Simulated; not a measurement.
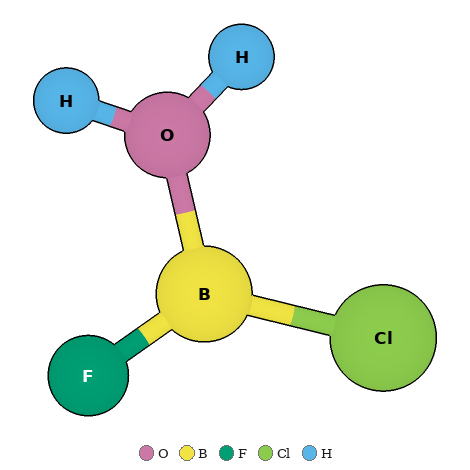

State: charge +1, singlet. The geometry was computed by an optimisation with PBE0-D4/def2-TZVP. No frequency run is at hand to confirm it as a minimum. Method: RKS PBE0-D4/def2-TZVPP.

### Give the HOMO–LUMO gap at this level.

9.35 eV.

### What is the HOMO energy (Kohn–Sham orbital)?

−15.53 eV.

The PBE0-D4/def2-TZVPP run behind this (6 atoms in its input) took 2.3 s on 2 threads of Arm Neoverse V1. The host was shared, so the time is rough. The program was a development build.
